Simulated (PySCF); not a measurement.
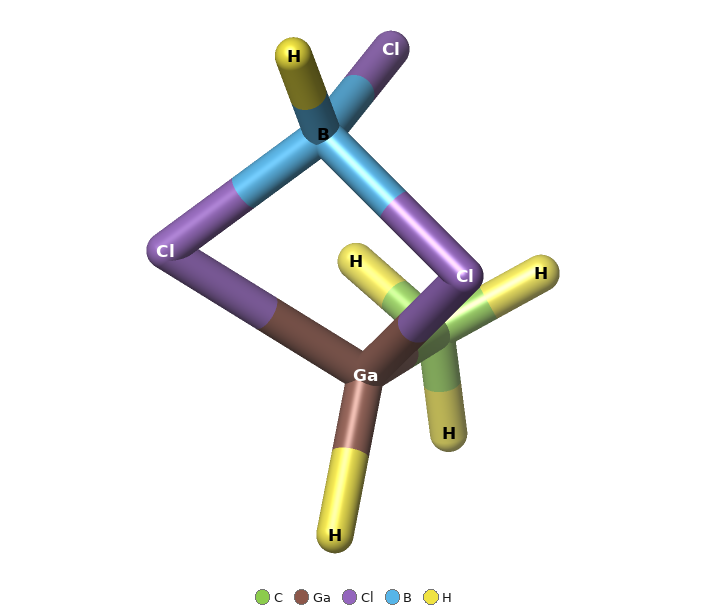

The geometry was computed by an optimisation with GFN2-xTB. No frequency run is at hand to confirm it as a minimum. Properties computed with PBE0/def2-SVPD, gas phase (PySCF 2.14.0). Excitations: vertical, linear response.

**Estimate the dipole moment.**

1.34 D.

**What is the lowest vertical singlet excitation?**

6.14 eV.

**What is the brightest of the 8 lowest singlets?**

7.45 eV.

**Give the HOMO energy (Kohn–Sham orbital) at this level.**

−8.16 eV.

The geometry is semi-empirical. Around B, Ga such bond lengths and angles can be off by a tenth of an ångström or more and by several degrees, and values that hang on the shape move with them.

The TDDFT PBE0/def2-SVPD run behind this (11 atoms in its input) took 73 s of wall time on one thread of Arm Neoverse N1, with a peak memory of 0.76 GiB. The host was shared, so the time is rough.
